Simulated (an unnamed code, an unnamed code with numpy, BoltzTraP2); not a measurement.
# Ca2TeS (invented, started as alpha-NaFeO2): Seebeck coefficient, 600 K against p-type doping, fitted and tested on a withheld row

System: Ca2TeS (invented, started as alpha-NaFeO2), 1 S, 1 Te and 2 Ca in the cell, space group R-3m. Cell as run: a = 7.346, b = 7.346, c = 7.346 Å, angles 33.2, 33.2, 33.2°, 4 atoms. From the study “Ca2TeS (invented, started as alpha-NaFeO2): band edges, effective masses and transport”.

Method: DFT PBEsol, scalar-relativistic, plane waves, PAW (unnamed code). Settings shared by all rows: cutoff 420 eV. Semilocal functionals usually give gaps that are too small, and light masses that are too light along with them. Spin–orbit coupling is left out, which can shift and split bands of the heavier elements. The structure was built on a prototype and is not known to exist; its stability against other structures was not tested.

Boltzmann transport in rigid bands with a constant relaxation time, without phonon drag. Mean of the diagonal.

Results; the value marked ? is withheld:

| p-type doping (cm⁻³) | Seebeck coefficient, 600 K (μV/K) |
| --- | --- |
| 1.000e17 | 777.2 |
| 1.000e18 | 579.3 |
| 3.000e18 | ? |
| 1.000e19 | 382.1 |
| 3.000e19 | 290.1 |
| 1.000e20 | 194.9 |
| 3.000e20 | 120.4 |
| 1.000e21 | 58.4 |

Choose a law, fit it, and give the withheld Seebeck coefficient, 600 K (p-type doping = 3.000e18 cm⁻³).

**Law.** For a non-degenerate semiconductor the Seebeck coefficient moves by (k/e) ln 10 = 198 μV/K for each decade of carriers, a straight line in log10 n. Only rows with |S| over 200 μV/K (a picked bound, near the onset of degeneracy) and past any maximum of |S| are used. In symbols, S = c0 + c1 log10 n, with Seebeck coefficient, 600 K in μV/K.

**Fit.** Least squares on 4 rows: the means are 18.3693 for log10 n and 507.175 for the value; the sums about the means are Sxx = 3.63615 and Sxy = -715.72. So c1 = Sxy/Sxx = -196.835 and c0 = 507.175 − c1 × 18.3693 = 4122.88.

| p-type doping (cm⁻³) | log10 n | computed | fit | computed − fit |
| --- | --- | --- | --- | --- |
| 1.000e17 | 17 | 777.2 | 776.68 | 0.52 |
| 1.000e18 | 18 | 579.3 | 579.85 | -0.55 |
| 1.000e19 | 19 | 382.1 | 383.01 | -0.91 |
| 3.000e19 | 19.477 | 290.1 | 289.12 | 0.98 |

The slope is -197 μV/K a decade, 99 % of the non-degenerate 198.

**Prediction.** At p-type doping = 3.000e18 cm⁻³, log10 n = 18.477, so the law predicts 485.96 μV/K. The computed value is 484.9 μV/K, 1.06 below the prediction (0.2 % of it). The row lies between fitted rows, so this is an interpolation. The miss is 1.4 times the rms residual of the fit, 0.77.

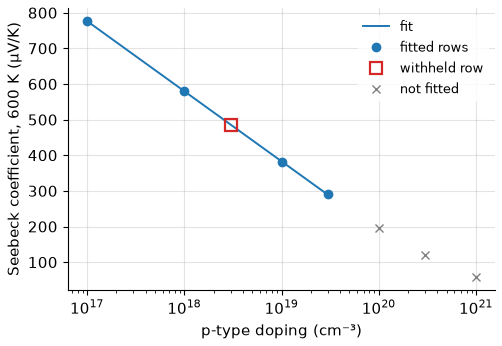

The rows, the fitted law and the withheld row.

Wall times in the study that this comes from, which may hold more runs than are used here (unnamed code, PBEsol, Ca2TeS, 4 atoms, cutoff 420 eV), all on 2 threads of Arm Neoverse V1, shared host:

| run | k-mesh | dense mesh | runs | wall time |
| --- | --- | --- | --- | --- |
| SCF | 6×6×6 | – | 1 | 2.7 s |
| cell relaxation | 6×6×6 | – | 1 | 14 s |
| cell relaxation | 9×9×9 | – | 2 | 15 to 26 s each |
| SCF | 9×9×9 | – | 1 | 18 s |
| SCF, dense-mesh levels and bands, from a saved state | 9×9×9 | 18×18×18 | 1 | 34 s |
| SCF and states at listed k-points, from a saved state | 9×9×9 | – | 1 | 11 s |

[Hosts, paths, dates, database ids (printed as entryN), source tags and the programs' standing remarks are cut or masked in the printed files.]
